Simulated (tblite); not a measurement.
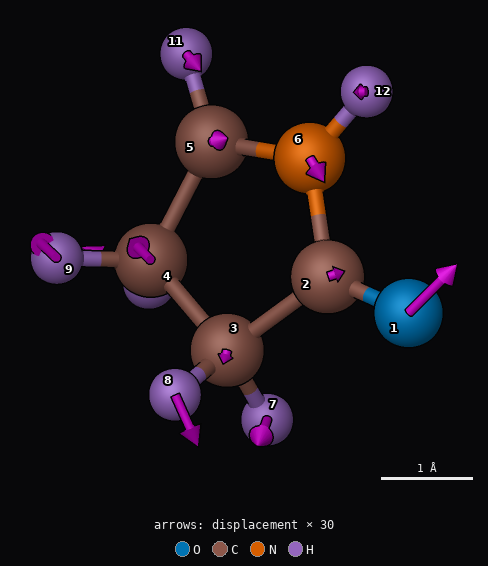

This is a relaxation of C4H6NO (multiplicity 2). The starting structure is drawn; purple arrows show the displacements, magnified 30 times. The two geometries are superimposed by the best rigid fit.

A ball-and-stick model, seen from a free direction.

Level of theory: GFN2-xTB geometry optimisation, gas phase (tblite). 

**What did the optimiser do to the structure, and how much energy did it gain?**

The largest moves after the best rigid fit, 0.029 Å, are those of O and H atoms. By element the largest moves are H 0.029 Å, O 0.028 Å, C 0.020 Å, N 0.012 Å. Some distances before and after: C–C 1.514 → 1.536 Å, C–H 1.110 → 1.096 Å, C–N 1.379 → 1.367 Å, C–O 1.204 → 1.214 Å. The energy falls by 0.68 kcal/mol in 11 geometry steps.

Timing: the GFN2-xTB geometry optimisation behind this (12 atoms in its input) took 0.04 s of wall time on one thread of Arm Neoverse V2, with a peak memory of 0.18 GiB. The host was shared, so the time is rough.
